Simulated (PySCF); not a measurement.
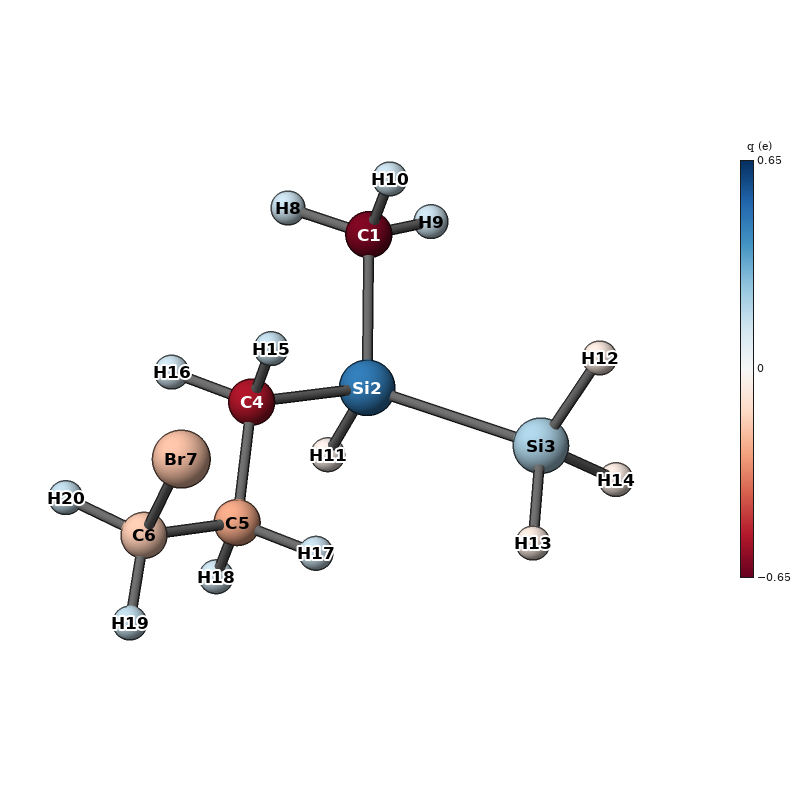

Atoms are coloured by their Mulliken charges. The geometry was computed by an optimisation with GFN2-xTB. No frequency run is at hand to confirm it as a minimum. Properties computed with PBE0/pcSseg-1, gas phase (PySCF 2.14.0).

Q: Which atom carries the highest charge (most positive or least negative)?

A: Si2 (0.45 e).

Q: And the lowest?

A: C1 (−0.61 e).

List the Mulliken charges.

| atom | value (e) |
| --- | --- |
| C1 | −0.61 |
| Si2 | 0.45 |
| Si3 | 0.21 |
| C4 | −0.52 |
| C5 | −0.25 |
| C6 | −0.17 |
| Br7 | −0.19 |
| H8 | 0.14 |
| H9 | 0.14 |
| H10 | 0.14 |
| H11 | −0.05 |
| H12 | −0.06 |
| H13 | −0.06 |
| H14 | −0.06 |
| H15 | 0.15 |
| H16 | 0.14 |
| H17 | 0.14 |
| H18 | 0.14 |
| H19 | 0.16 |
| H20 | 0.16 |

Mulliken values depend strongly on the basis set and can even reverse the polarity of a bond. The geometry is semi-empirical. Around Br, Si such bond lengths and angles can be off by a tenth of an ångström or more and by several degrees, and values that hang on the shape move with them.

The PBE0/pcSseg-1 NMR shielding run behind this (20 atoms in its input) needed 46 s on one thread of Arm Neoverse V1, with a peak memory of 1.1 GiB. The host was shared with other jobs, which can slow a run.
